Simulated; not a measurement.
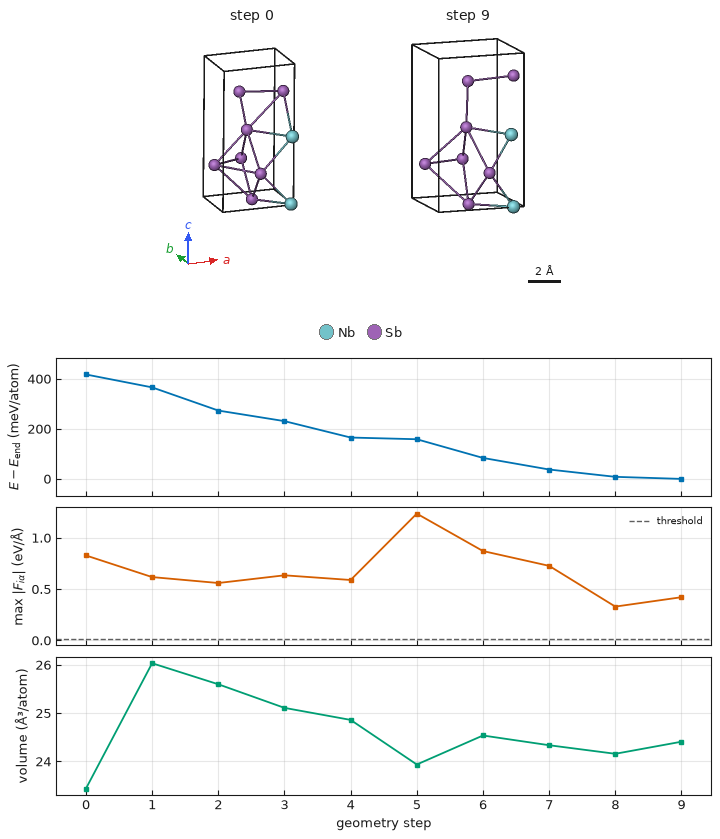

First and last geometry of a relaxation of solid NbSb₃ (built on the Cu3Au (L1_2)_221 type) (coarse preliminary run), with the history of the run. A ball-and-stick model of the cell of the calculation, seen slightly off an axis.

Level of theory: DFT PBE, scalar-relativistic, plane waves, PAW.

Input
```yaml
crystal:
  lattice:
    - [4.6177346323, -0.0190740656, 0.0954309504]
    - [-0.0190740656, 4.4231877681, -0.0653070278]
    - [0.1908619008, -0.1306140557, 9.1865515749]
  atoms:
    - { symbol: Nb, position: [-0.030406106, 0.0109699037, 0.0053815208] }
    - { symbol: Nb, position: [-0.0167250917, 0.0200563994, 0.482097267] }
    - { symbol: Sb, position: [0.0089015071, 0.4756851698, 0.2823524199] }
    - { symbol: Sb, position: [-0.0097504197, 0.5228115397, 0.7503412983] }
    - { symbol: Sb, position: [0.5329450179, 0.0005253557, 0.2448553647] }
    - { symbol: Sb, position: [0.4972962254, -0.0135111613, 0.720483859] }
    - { symbol: Sb, position: [0.550886102, 0.497663459, 0.0079817298] }
    - { symbol: Sb, position: [0.4668527651, 0.4857993341, 0.5065065404] }
basis:
  ecutwfc: 420
kpoints:
  mp_grid: { grid: [6, 6, 4] }
hamiltonian:
  xc: pbe
scf:
  occupations: { method: gaussian, width: 0.1 }
output:
  forces: true
  stress: true
  eigenvalues: true
relax:
  adjacent_minimum: "off"
  f_tol: 0.015
  max_steps: 120
  cell: { stress_tol: 0.15 }
```

Launched with:
```bash
dft run input.yaml --threads 1 --pin off --max-ram 2560MiB --backend cpu --events-out ev --progress --plain --runs-dir out
```

**Read the history and describe the run.**

The run was cut off at its time limit before the relaxation converged, so the last structure is only a point on the way. The atom that moves furthest relative to the cell is Sb6 (0.87 Å roughly along +a). By element the largest moves are Sb 0.87 Å, Nb 0.69 Å. Cell: a 4.619 → 5.427 Å (+17.5 %), b 4.424 → 3.805 Å (−14.0 %), c 9.189 → 9.952 Å (+8.3 %), α 91.7° → 88.5°, β 87.6° → 88.1°, γ 90.5° → 107.9°. Volume +4.1 %. Among the contacts that change: Nb2–Sb6 3.304 → 5.186 Å, Nb2–Sb8 3.285 → 4.645 Å, Nb1–Sb6 3.502 → 4.850 Å, Sb3–Sb5 3.221 → 4.537 Å. Among the angles between lasting bonds that change: Nb1–Sb4–Sb6 68.2° → 111.6°, Nb1–Sb7–Nb1 93.3° → 135.2°, Nb1–Sb7–Sb6 61.3° → 101.0°. The space group stays P1 (No. 1). Over 9 geometry steps the energy falls by 418 meV per atom. Largest force component: 0.83 eV/Å at the start, 0.42 eV/Å at the end. The pressure goes from 5.25 to 0.09 GPa.

The PBE cell relaxation behind this (8 atoms in its input) was stopped at its time limit after 20 min of wall time on one thread of Arm Neoverse V1, with a peak memory of 0.92 GiB. The host was shared with other jobs. The program was a development build.
